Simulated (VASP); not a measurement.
This input was run:

INCAR:
```
ENCUT = 520.000000
SIGMA = 0.020000
EDIFF = 1.00e-07
GGA = PE
PREC = Accurate
IBRION = -1
ISIF = 2
ISMEAR = -1
NBANDS = 21
NELM = 120
NSW = 0
LASPH = .TRUE.
LCHARG = .FALSE.
LWAVE = .FALSE.
LREAL = .FALSE.
```

KPOINTS:
```
KPOINTS created by Atomic Simulation Environment
0
Gamma
6 6 6
0 0 0
```

POSCAR:
```
Al Ga As
 1.0000000000000000
     1.9596000000000000    1.1144000000000001    6.4832999999999998
    -2.0076999999999998    1.1233000000000000    6.4965000000000002
    -0.0164000000000000   -2.3433999999999999    6.5086000000000004
 Al  Ga  As
   1   1   2
Cartesian
 -0.0150048600000000 -2.2341462399999998  6.4930639400000008
 -0.0167432500000000 -0.0419628300000001  9.6667884700000002
 -0.0934840299999999 -0.0686646100000000  7.3481632100000001
  0.0316229500000003 -0.1666045100000000 17.1057229399999997
```

Run as:
```bash
mpirun -np 1 vasp_std
```

System: AlGaAs2, space group P1, 4 atoms in the cell, strained and displaced.

Method: DFT, PBE, plane waves, PAW, 6×6×6 k mesh, 520 eV cutoff, Fermi-Dirac smearing of 0.02 eV (VASP).

What will the density of states look like?

There is a gap; over the k points computed it is 0.73 eV (direct among those points). The upper group of valence states starts about 7.0 eV under the valence-band top (which lies at −0.4 eV on this axis), with a gap beneath it; it holds about 12 electrons a cell. Within the window shown, the tallest peak of the filled states lies 2.6 eV under the valence-band top, at about 3.3 states per eV and cell.

The atoms aren't at rest in this cell (largest force 1.8 eV/Å), so the relaxed material can differ. The cell is at 5 GPa in this functional.

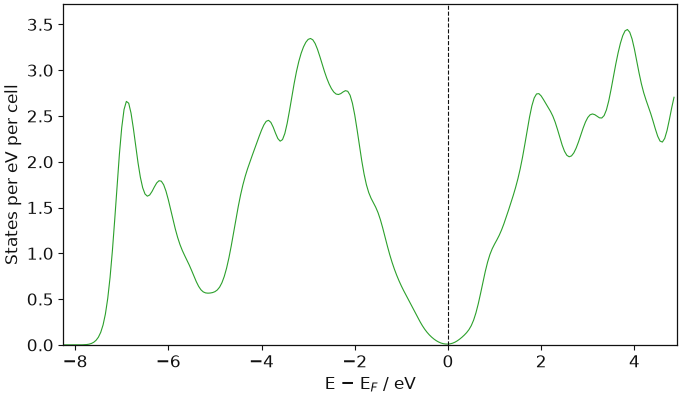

Density of states. Energies are counted from the Fermi level. The curve is built from the levels of the k mesh with Gaussians 0.4 eV wide, which also blur the band edges.

Cost: the PBE single point behind this (4 atoms in its input) needed 4.4 min on one MPI rank of Intel Xeon 6975P-C. The host was shared with other jobs.
